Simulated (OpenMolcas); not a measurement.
# A workflow on C5H8O2 (acetylacetone (keto form))

Aim: the energy (HF/ANO-R0), then a single-point energy (CASSCF(2,2)/ANO-R1), then the energy along one coordinate (CASPT2(2,2)/ANO-R1), then an energy scan (SC-NEVPT2(2,2)/ANO-R1), then the energy along one coordinate (MC-PDFT[tPBE](2,2)/ANO-R1) of C5H8O2 (acetylacetone (keto form)). 

The calculation is run with OpenMolcas 26.06.

## (1) The molecule

The species is C5H8O2 (15 atoms), meant as a singlet with charge 0. SMILES: `CC(=O)CC(C)=O`. The shape is that of a PBE0-D4/def2-TZVP optimisation. This is one conformer, not always the lowest.

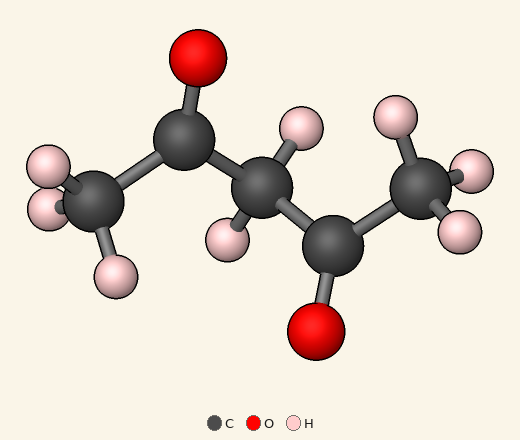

The structure, seen from a chosen angle (carbon dark grey, oxygen red, hydrogen pink).

## (2) A single-point energy at HF/ANO-R0 (sfX2C) (run 1)

File coord.xyz:

```xyz
15

C     -1.246790     1.404960    -1.197430
C     -0.047030     0.511730    -1.113160
O      1.038310     0.818220    -1.536800
C     -0.257300    -0.817030    -0.398680
C      0.025440    -0.579860     1.079180
C      1.448310    -0.765260     1.509870
O     -0.851520    -0.224100     1.824690
H     -0.964220     2.386950    -1.571630
H     -1.986100     0.954180    -1.866590
H     -1.719030     1.483740    -0.214080
H     -1.288930    -1.154460    -0.498010
H      0.439550    -1.542820    -0.817740
H      1.584770    -0.416860     2.531720
H      2.114560    -0.233550     0.824620
H      1.709980    -1.825820     1.444030
```

File step1.inp:

```
* C5H8O2 Hartree-Fock

&GATEWAY
 Coord=coord.xyz
 Basis=ANO-R0
 Group=NoSym

&SEWARD

&SCF
 PrOrbitals=0

&LOCALISATION
 Occupied
 Freeze
 Pipek-Mezey

&LOCALISATION
 FileOrb=$Project.LocOrb
 Virtual
 Pipek-Mezey
```

Run with:

```bash
$ export MOLCAS_MEM=1860
$ pymolcas step1.inp > step1.log
```

What it wrote (excerpt; [...] marks lines left out):

```text
--- Start Module: gateway ---
[...]
--- Stop Module: gateway /rc=_RC_ALL_IS_WELL_ ---
[...]
      Basis functions           43
[...]
       Convergence after  14 Iterations
[...]
::    Total SCF energy                               -342.9025357280
[...]
      Total spin, S                                     0.0000000000
[...]
      Total electronic charge=   54.000000
      Total            charge=   -0.000000
[...]
      Dipole Moment (debye):
      Origin of the operator (angstrom)=    0.0195    0.0620    0.0299
                   X= -1.5920E-01               Y= -5.0710E-01               Z= -2.4567E-01           Total=  5.8554E-01
      Quadrupole Moment (debye*angstrom):
[...]
--- Start Module: localisation ---
[...]
--- Stop Module: localisation /rc=_RC_ALL_IS_WELL_ ---
--- Start Module: localisation ---
[...]
--- Stop Module: localisation /rc=_RC_ALL_IS_WELL_ ---
[...]
```

Run time: 9.9 s. Hardware: 1 thread of AMD EPYC 7R43 (Zen 3), shared host; peak memory 0.39 GiB.

## (3) A single-point energy at CASSCF(2,2)/ANO-R1 (sfX2C, RICD fitting) (run 2)

coord.xyz is that of step 2.

File step2.input:

```
>>> EXPORT MOLCAS_PRINT=2

&GATEWAY
 Coord = coord.xyz
 Basis = ANO-R0
 Group = NoSym

&SEWARD

&RASSCF
 FileOrb = $CurrDir/step1.LocOrb
 Alter = 2
 1 17 27
 1 28 32
 Spin = 1
 Nactel = 2 0 0
 Inactive = 26
 Ras2 = 2
 OrbListing = Nothing
>>> COPY $Project.RunFile RUNFIL1
>>> COPY $Project.RasOrb INPORB

&GATEWAY
 Coord = coord.xyz
 Basis = ANO-R1
 Group = NoSym
 RICD

&SEWARD
>>> COPY $Project.RunFile RUNFIL2

&EXPBAS

&RASSCF
 FileOrb = $Project.ExpOrb
 Spin = 1
 Nactel = 2 0 0
 Inactive = 26
 Ras2 = 2
 OrbListing = Nothing
 OrbAppear = Compact
```

Run with:

```bash
$ export MOLCAS_MEM=1860
$ pymolcas step2.input > step2.log
```

What it wrote (excerpt; [...] marks lines left out):

```text
--- Start Module: gateway ---
[...]
      Basis functions           43
[...]
      Number of active orbitals                  2
[...]
      Spin quantum number                      0.0
[...]
      Active orbitals                            2
[...]
      Number of CSFs                             3
[...]
      Number of root(s) required                 1
[...]
      Convergence after 12 iterations
[...]
      printout of CI-coefficients larger than  0.05 for root  1
      energy=    -342.913166
      conf/sym  11     Coeff  Weight
             1  20   0.99575 0.99153
             3  02  -0.09205 0.00847
      Natural orbitals and occupation numbers for root  1
      sym 1:   1.983055   0.016945
      ************************************************************************************************************************
      *                                                    Final results                                                     *
[...]
::    RASSCF root number  1 Total energy:   -342.91316604
[...]
      Basis functions          138
[...]
      Convergence after 16 iterations
[...]
::    RASSCF root number  1 Total energy:   -344.03145052
[...]
      Total electronic charge=   54.000000
      Total            charge=   -0.000000
[...]
```

Run time: 38 s. Hardware: 1 thread of AMD EPYC 7R43 (Zen 3), shared host; peak memory 0.39 GiB.

## (4) An energy scan at CASPT2(2,2)/ANO-R1 (sfX2C, RICD fitting, ipea shift 0.25 Eh, pt2 variant SS) (run 3)

File step3.input:

```
* C5H8O2 CASPT2
>>> COPY $CurrDir/step2.RasOrb $Project.RasOrb
>>> ForEach K in (1, 2, 3, 4, 5, 6, 7, 8, 9)
&GATEWAY
Coord = $CurrDir/point$K.xyz
Basis = ANO-R1
Group = NoSym
RICD
&SEWARD
&RASSCF
FileOrb = $Project.RasOrb
Spin = 1
Nactel = 2 0 0
Inactive = 26
Ras2 = 2
OrbListing = Nothing
OrbAppear = Compact
&CASPT2
Imaginary = 0.2
Frozen = 7
>>> EndDo
```

Run with:

```bash
$ export MOLCAS_MEM=1860
$ pymolcas step3.input > step3.log
```

What it wrote:

```text
--- Start Module: gateway ---

                                              &GATEWAY

                       available to each process: 1.9 GB of memory, 1 thread

++    Symmetry information:
      ---------------------

                    Character Table for C1

                             E
                    a        1  x, y, xy, Rz, z, xz, Ry, yz, Rx, I
--

++    Basis set information:
      ----------------------

      Basis set label: C.ANO-R...3S2P1D.

      Electronic valence basis set:
      ------------------
      Associated Effective Charge   6.000000 au
      Associated Actual Charge      6.000000 au
      Nuclear Model: Finite nucleus - Gaussian distribution
        Gaussian exponent, Xi/bohr**(-2):  6.80775E+08

      Shell  nPrim  nBasis  Cartesian Spherical Contaminant
         s      12       3        X
         p       7       2        X
         d       3       1                 X

      Basis set label: O.ANO-R...3S2P1D.

      Electronic valence basis set:
      ------------------
      Associated Effective Charge   8.000000 au
      Associated Actual Charge      8.000000 au
      Nuclear Model: Finite nucleus - Gaussian distribution
        Gaussian exponent, Xi/bohr**(-2):  5.86314E+08

      Shell  nPrim  nBasis  Cartesian Spherical Contaminant
         s      13       3        X
         p       8       2        X
         d       4       1                 X

      Basis set label: C.ANO-R...3S2P1D.

      Electronic valence basis set:
      ------------------
      Associated Effective Charge   6.000000 au
      Associated Actual Charge      6.000000 au
      Nuclear Model: Finite nucleus - Gaussian distribution
        Gaussian exponent, Xi/bohr**(-2):  6.80775E+08

      Shell  nPrim  nBasis  Cartesian Spherical Contaminant
         s      12       3        X
         p       7       2        X
         d       3       1                 X

      Basis set label: O.ANO-R...3S2P1D.

      Electronic valence basis set:
      ------------------
      Associated Effective Charge   8.000000 au
      Associated Actual Charge      8.000000 au
      Nuclear Model: Finite nucleus - Gaussian distribution
        Gaussian exponent, Xi/bohr**(-2):  5.86314E+08

      Shell  nPrim  nBasis  Cartesian Spherical Contaminant
         s      13       3        X
         p       8       2        X
         d       4       1                 X

      Basis set label: H.ANO-R...2S1P.

      Electronic valence basis set:
      ------------------
      Associated Effective Charge   1.000000 au
      Associated Actual Charge      1.000000 au
      Nuclear Model: Finite nucleus - Gaussian distribution
        Gaussian exponent, Xi/bohr**(-2):  2.12482E+09

      Shell  nPrim  nBasis  Cartesian Spherical Contaminant
         s       7       2        X
         p       4       1        X
--

++    Molecular structure info:
      -------------------------

                    ************************************************
                    **** Cartesian Coordinates / bohr, angstrom ****
                    ************************************************

     Center  Label                x              y              z                     x              y              z
        1      C1              -2.302508       2.841205      -2.333774             -1.218435       1.503501      -1.234980
        2      C2              -0.035291       1.153245      -2.174527             -0.018675       0.610271      -1.150710
        3      O3               2.015705       1.732427      -2.975090              1.066665       0.916761      -1.574350
[... 11 lines of this table left out ...]
       15      H15              3.284977      -3.264084       2.657862              1.738335      -1.727279       1.406480

                    ***************************************
                    *    InterNuclear Distances / bohr    *
                    ***************************************

               1 C1            2 C2            3 O3            4 C4            5 C5            6 C6
    1 C1       0.000000
    2 C2       2.831050        0.000000
    3 O3       4.504180        2.276606        0.000000
    4 C4       4.837969        2.878530        4.491019        0.000000
[... 10 lines of this table left out ...]
   15 H15      9.664936        7.340910        7.635858        5.438810        4.019038        2.068015

               7 O7            8 H8            9 H9           10 H10          11 H11          12 H12
    7 O7       0.000000
    8 H8       7.930984        0.000000
    9 H9       7.629712        3.205759        0.000000
   10 H10      5.286464        3.227854        3.317828        0.000000
[... 4 lines of this table left out ...]
   15 H15      5.754112       10.872057       10.748142        9.535279        6.869799        4.931311

              13 H13          14 H14          15 H15
   13 H13      0.000000
   14 H14      3.395449        0.000000
   15 H15      3.371938        3.317897        0.000000

                    *******************************************
                    *    InterNuclear Distances / angstrom    *
                    *******************************************

               1 C1            2 C2            3 O3            4 C4            5 C5            6 C6
    1 C1       0.000000
    2 C2       1.498127        0.000000
    3 O3       2.383510        1.204728        0.000000
    4 C4       2.560143        1.523253        2.376545        0.000000
[... 10 lines of this table left out ...]
   15 H15      5.114464        3.884642        4.040722        2.878095        2.126783        1.094346

[... 197 lines left out ...]
      Note: transformation to natural orbitals
[... 8 lines left out ...]
      Natural orbitals and occupation numbers for root  1
[... 20 lines left out ...]
      Final state energy(ies):
[... 96 lines left out ...]
      Natural orbitals for root   1 are written to the RASORB.1 file
[... 72 lines left out ...]
 Compute H0 matrices for state    1
[... 35 lines left out ...]
      Reference weight:           0.74911
[... 357 lines left out ...]
      Convergence after  9 iterations
[... 12 lines left out ...]
      conf/sym  11     Coeff  Weight
[... 14 lines left out ...]
      RASSCF energy for state  1                   -344.03144712
[... 47 lines left out ...]
      Dipole Moment (debye):
[... 113 lines left out ...]
      Imaginary shift                            0.20
[... 50 lines left out ...]
      Total energy:            -345.0880327573
[... 349 lines left out ...]
                                         RASSCF iterations: Energy and convergence statistics
[... 21 lines left out ...]
      energy=    -344.027014
[... 11 lines left out ...]
++    Final optimization conditions:
[... 17 lines left out ...]
      Von Neumann Entropy (Root   1) =  0.09306
[... 105 lines left out ...]
 ###    WARNING: User changed nr of frozen orbitals.                         ###
[... 88 lines left out ...]
      Reference energy:        -344.0270140249
[... 285 lines left out ...]
      Nuclear repulsion energy =  297.05761019
[... 89 lines left out ...]
      printout of CI-coefficients larger than  0.05 for root  1
[... 9 lines left out ...]
      *                                                    Final results                                                     *
[... 19 lines left out ...]
::    RASSCF root number  1 Total energy:   -344.00633231
[... 94 lines left out ...]
      Spin density orbitals for root   1 are written to the SPDORB.1 file
[... 314 lines left out ...]
                                         RASSCF iterations: Energy and convergence statistics
[... 21 lines left out ...]
      energy=    -343.930211
[... 11 lines left out ...]
++    Final optimization conditions:
[... 17 lines left out ...]
      Von Neumann Entropy (Root   1) =  0.37809
[... 105 lines left out ...]
 ###    WARNING: User changed nr of frozen orbitals.                         ###
[... 87 lines left out ...]
      Reference energy:        -343.9302114621
[... 283 lines left out ...]
      Nuclear repulsion energy =  295.00477025
[... 89 lines left out ...]
      printout of CI-coefficients larger than  0.05 for root  1
[... 9 lines left out ...]
      *                                                    Final results                                                     *
[... 19 lines left out ...]
::    RASSCF root number  1 Total energy:   -343.89576322
[... 94 lines left out ...]
      Spin density orbitals for root   1 are written to the SPDORB.1 file
[... 96 lines left out ...]
  FINAL CASPT2 RESULT:
[... 27 lines left out ...]
::    CASPT2 Root  1     Total energy:   -344.94369805
[... 344 lines left out ...]
      Note: transformation to natural orbitals
[... 8 lines left out ...]
      Natural orbitals and occupation numbers for root  1
[... 20 lines left out ...]
      Final state energy(ies):
[... 96 lines left out ...]
      Natural orbitals for root   1 are written to the RASORB.1 file
[... 72 lines left out ...]
 Compute H0 matrices for state    1
[... 32 lines left out ...]
      Reference weight:           0.74874
[... 355 lines left out ...]
      Convergence after 10 iterations
[... 12 lines left out ...]
      conf/sym  11     Coeff  Weight
[... 14 lines left out ...]
      RASSCF energy for state  1                   -343.86227111
[... 47 lines left out ...]
      Dipole Moment (debye):
[... 28 lines left out ...]
                   H11      H12      H13      H14      H15
      Nuclear      1.0000   1.0000   1.0000   1.0000   1.0000
      Electronic  -0.7501  -0.7473  -0.7411  -0.7418  -0.7467

      Total        0.2499   0.2527   0.2589   0.2582   0.2533
--

      Natural Bond Order analysis for root number:  1

++    Natural Bond Order analysis
      ---------------------------
      Based on LoProp computed density
      -------------------------------------------------------------------------------------
      Atom A       Atom B       Bond Order
        C6           H13            0.776
      -------------------------------------------------------------------------------------
      NBO located      1.553 electrons involved in    1 bonds.
      NBO located      0.998 non-bonded electrons on atom C1
      NBO located      0.997 non-bonded electrons on atom C2
      NBO located      0.999 non-bonded electrons on atom O3
      NBO located      0.998 non-bonded electrons on atom C4
      NBO located      0.997 non-bonded electrons on atom C5
      NBO located      0.989 non-bonded electrons on atom C6
      NBO located      0.999 non-bonded electrons on atom O7
      The remaining   23.534 electrons are to be considered as diffuse
--

--

      Average orbitals are written to the RASORB file
      Natural orbitals for root   1 are written to the RASORB.1 file
      Spin density orbitals for root   1 are written to the SPDORB.1 file

--- Stop Module: rasscf /rc=_RC_ALL_IS_WELL_ ---
--- Module rasscf spent 13 seconds ---

--- Start Module: caspt2 ---

                                              &CASPT2

                       available to each process: 1.9 GB of memory, 1 thread

 ###############################################################################
 ###    WARNING: User changed nr of frozen orbitals.                         ###
 ###############################################################################

++    Wave function specifications:
      -----------------------------

      Number of closed shell electrons          38
      Number of electrons in active shells       2
      Max number of holes in RAS1 space          0
      Max number of electrons in RAS3 space      0
      Number of inactive orbitals               19
      Number of active orbitals                  2
      Number of secondary orbitals             110
      Spin quantum number                      0.0
      State symmetry                             1
      Number of CSFs                             3
      Number of CASSCF root(s) available         1
      CASPT2 state passed to geometry opt.       1
      A file JOBMIX will be created
      This is a CASSCF or RASSCF reference function
--

++    Orbital specifications:
      -----------------------

      Symmetry species                           1
                                                 a
      Frozen orbitals                            7
      Inactive orbitals                         19
      Active orbitals                            2
      Secondary orbitals                       110
      Deleted orbitals                           0
      Number of basis functions                138
--

++    CASPT2 specifications:
      ----------------------

      Type of calculation                        SS-CASPT2
      Fock operator                              state-specific
      IPEA shift                                 0.25
      Real shift                                 0.00
      Imaginary shift                            0.20
      The input orbitals will be transformed to quasi-canonical
--

--------------------------------------------------------------------------------
 Estimated memory requirements:
  POLY3 :                   250070
  RHS:                     2638544
  SIGMA :                  2569900
  PRPCTL:                        0
 Available workspace:    232474326

++ CASPT2 computation for group   1

********************************************************************************
 Multi-State initialization phase begins for group   1
--------------------------------------------------------------------------------
********************************************************************************
 Compute H0 matrices for state    1
--------------------------------------------------------------------------------
--------------------------------------------------------------------------------
 H0 matrices have been computed.

********************************************************************************
  CASPT2 EQUATION SOLUTION
--------------------------------------------------------------------------------

  Total nr of CASPT2 parameters:
   Before reduction:     2767118
   After  reduction:     2739228

 Variance of |WF0>:       3.8111765869

 The contributions to the second order correlation energy in atomic units.
-----------------------------------------------------------------------------------------------------------------------------
  IT.      VJTU        VJTI        ATVX        AIVX        VJAI        BVAT        BJAT        BJAI        TOTAL       RNORM
-----------------------------------------------------------------------------------------------------------------------------
   1    -0.000000   -0.000045   -0.000000   -0.005546   -0.009072   -0.000206   -0.033107   -0.989001   -1.036977    0.001225
   2    -0.000000   -0.000046   -0.000000   -0.005587   -0.009078   -0.000206   -0.033135   -0.989016   -1.037069    0.000136
   3    -0.000000   -0.000046   -0.000000   -0.005588   -0.009077   -0.000206   -0.033135   -0.989015   -1.037067    0.000018
   4    -0.000000   -0.000046   -0.000000   -0.005588   -0.009077   -0.000206   -0.033134   -0.989014   -1.037066    0.000002
-----------------------------------------------------------------------------------------------------------------------------

  FINAL CASPT2 RESULT:

      Reference energy:        -343.8622711083
      E2 (Non-variational):      -1.0370657527
      Shift correction:          -0.0050801878
      E2 (Variational):          -1.0421459405
      Total energy:            -344.9044170488
      Residual norm:              0.0000003329
      Reference weight:           0.74963

      Contributions to the CASPT2 correlation energy
      Active & Virtual Only:         -0.0002061584
      One Inactive Excited:          -0.0387221830
      Two Inactive Excited:          -0.9981374113

++ Denominators, etc.
--------------------------------------------------------------------------------------------------------------
 Report on small energy denominators, large coefficients, and large energy contributions.
CASE  SYMM ACTIVE-MIX  NON-ACTIVE INDICES          DENOMINATOR     RHS VALUE       COEFFICIENT     CONTRIBUTION
BJAIP    1  Se1.033 In1.023 Se1.033 In1.023         1.38579092      0.04142871     -0.02928779     -0.00121336
BJAIP    1  Se1.029 In1.023 Se1.033 In1.024         1.30470730     -0.04564716      0.03418793     -0.00156058
BJAIP    1  Se1.030 In1.023 Se1.033 In1.024         1.32850979     -0.03397283      0.02501457     -0.00084982
--

   (Skipping property calculation,
    use PROP keyword to activate)
--

  Total CASPT2 energies:
::    CASPT2 Root  1     Total energy:   -344.90441705

  A NEW JOBIPH FILE NAMED 'JOBMIX' IS PREPARED.
********************************************************************************
--- Stop Module: caspt2 /rc=_RC_ALL_IS_WELL_ ---
--- Module caspt2 spent 6 seconds ---

>>> END FOREACH

.##################.
.# Happy landing! #.
.##################.

    Timing: Wall=278.71 User=259.08 System=18.17
```

It took 4.7 min on 1 thread of AMD EPYC 7R43 (Zen 3), shared host; peak memory 0.16 GiB.

The scan, from its lowest point:

```csv
H8–C1 (Å),energy (kJ/mol)
0.979,28.3
1.088,0.0
1.197,13.6
1.360,71.0
1.578,168.7
1.850,281.2
2.176,379.0
2.612,449.1
3.265,482.1
```

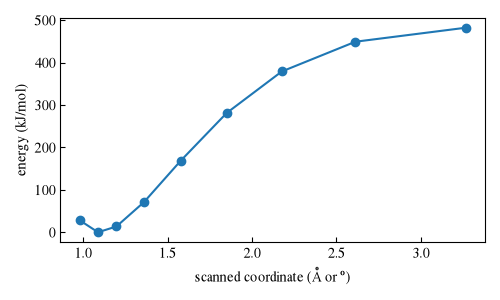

Energy along the scan.

[end of part 1 of 3]
